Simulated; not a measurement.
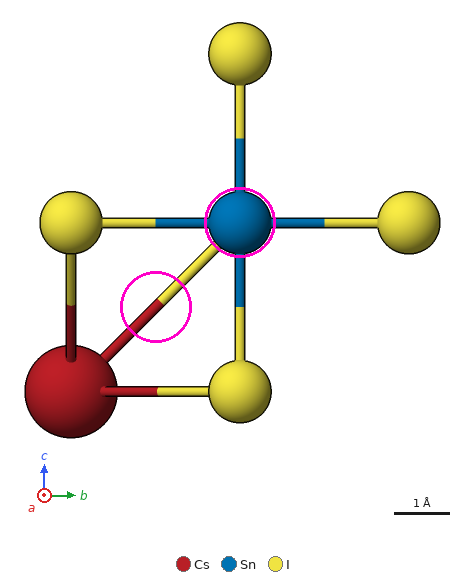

Perfect CsSnI3. The picture is a ball-and-stick view of the atoms within 4.6 Å of one point, in a slice 5.0 Å thick across the line of sight, seen along the a axis.

All numbers below come from DFT, PBEsol, PAW, plane waves. Settings: plane-wave cutoff 420 eV; k-point mesh 1 × 1 × 1; mesh shifted by (0.25, 0.25, 0.25); collinear spin. Fermi-Dirac smearing of 0.01 eV. The axes drawn are those of the host's conventional cell.

A tin atom is replaced by hydrogen and an extra tin atom is put between the host's atoms (an interstitial), the two sites 2.7 Å apart at the ringed places, in charge state 0. The supercell has 40 sites, and the atoms are relaxed at the host's cell.

Q: Predict the relaxed surroundings of the defect.

A: In the host the Sn atom has 6 I at 3.08 Å; the H atom ends with 1 Sn at 1.80 Å. The Sn atom starts at a place that has, in the undisturbed host, about 1 Sn at 2.66 Å, 3 I at 2.66 to 2.67 Å, 1 Cs at 2.67 Å around it and ends with 1 H at 1.80 Å. Of the host's atoms, an iodine atom moves furthest from its site, by 1.17 Å. The H atom itself moves about 1.20 Å from where it was put, the exact value depending on how a shift of the host is counted. The Sn atom itself moves about 2.19 Å from where it was put, the exact value depending on how a shift of the host is counted. The cell's net moment is 1.00 μB.

The relaxed defect, seen from the same direction:

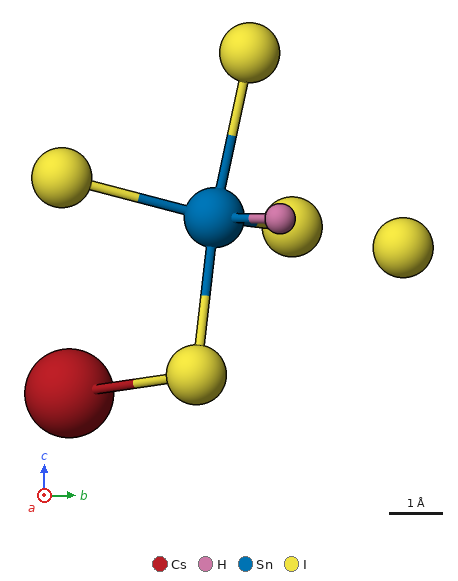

Run time: the run behind this (41 atoms in its input, 3 SCF iterations) took 83 s of wall time on one NVIDIA H100 GPU, with 4 threads of AMD EPYC 7R13. Launch command: `dft run in.yaml --threads 4 --pin off --max-ram 61750MiB --runs-dir r --events-out ev --progress --plain --backend cuda --devices 0, --max-vram 37GiB`. The machine was shared with other jobs. The program was a development build.
